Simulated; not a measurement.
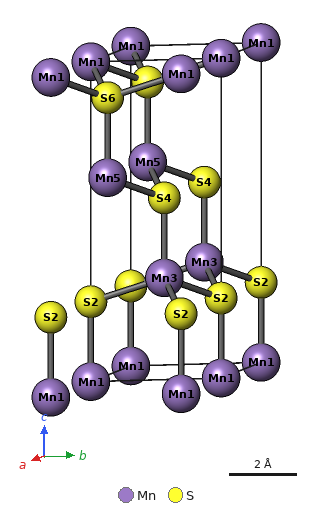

Starting structure of solid MnS (a generated structure, set up in R3m). The picture is a ball-and-stick view of the cell of the calculation, repeated 2 × 1 × 1 with one cell outlined, seen slightly off an axis.

Case: stacking ABC.

All numbers below come from DFT PBE, scalar-relativistic, plane waves, PAW.

Input
```yaml
crystal:
  lattice:
    - [4.0116313632, 0.0, 0.0]
    - [-2.0058156816, 3.4741746711, 0.0]
    - [0.0, 0.0, 9.6931494529]
  atoms:
    - { symbol: Mn, position: [0.0, 0.0, 0.0], spin: 4.64 }
    - { symbol: S, position: [0.0, 0.0, 0.25], spin: 0.15 }
    - { symbol: Mn, position: [0.3333333333, 0.6666666667, 0.3333333333], spin: 4.64 }
    - { symbol: S, position: [0.3333333333, 0.6666666667, 0.5833333333], spin: 0.15 }
    - { symbol: Mn, position: [0.6666666667, 0.3333333333, 0.6666666667], spin: 4.64 }
    - { symbol: S, position: [0.6666666667, 0.3333333333, 0.9166666667], spin: 0.15 }
basis:
  ecutwfc: 420
kpoints:
  mp_grid: { grid: [12, 12, 6] }
hamiltonian:
  xc: pbe
scf:
  occupations: { method: gaussian, width: 0.1 }
output:
  forces: true
  stress: true
  eigenvalues: true
  populations: true
magnetization:
  spin_polarized: true
relax:
  adjacent_minimum: "off"
  f_tol: 0.01
  max_steps: 45
  cell: { stress_tol: 0.05 }
```

Run as
```bash
dft run input.yaml --threads 2 --pin off --max-ram 4096MiB --backend cpu --events-out ev --progress --plain --runs-dir out
```

**Where does the relaxation end?**

The energy falls by 5.2 meV per cell of the calculation in 2 accepted moves (3 points after the start). Largest force component: 0.093 eV/Å at the start, 0.0045 eV/Å at the end. Pressure: −0.12 GPa at the start and 0.00 GPa at the end. At 1 point the geometry stayed and the basis and grid were re-selected for the new cell (energy shift of 0.1 meV per cell of the calculation at most each time). The atoms keep their places relative to the cell (all moves are under 0.005 Å). Cell: a = b 4.012 → 3.989 Å (−0.6 %), c 9.693 → 9.775 Å (+0.8 %). Volume −0.3 %. Near-neighbour distances that change, for instance: Mn1–S2 2.423 → 2.442 Å, Mn1–S6 2.453 → 2.443 Å. The space group (tolerance 0.01 Å) goes from R3m (No. 160) to F-43m (No. 216). The run may lie on a higher electronic state than the lowest, so the end point isn't shown to be the ground-state structure.

The structure at the end:

```xyz
6
Lattice="3.9893 0.0000 0.0000 -1.9946 3.4548 0.0000 0.0000 0.0000 9.7751" Properties=species:S:1:pos:R:3 pbc="T T T"
Mn    1.9946    3.4548    0.0007
S     1.9946    3.4548    2.4431
Mn    0.0000    2.3032    3.2591
S     0.0000    2.3032    5.7015
Mn    1.9946    1.1516    6.5174
S     1.9946    1.1516    8.9599
```

The end point in the same view:

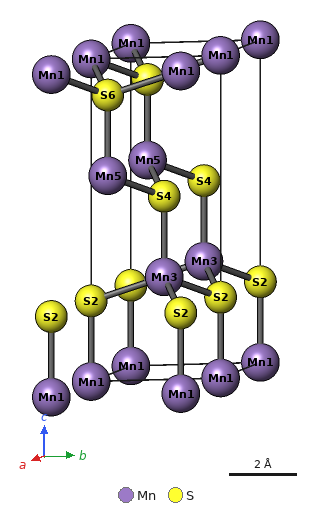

Run time: the PBE cell relaxation behind this (6 atoms in its input) took 5 min (wall time) on 2 threads of Arm Neoverse V1, with a peak memory of 1 GiB. The host was shared with other jobs. The program was a development build.
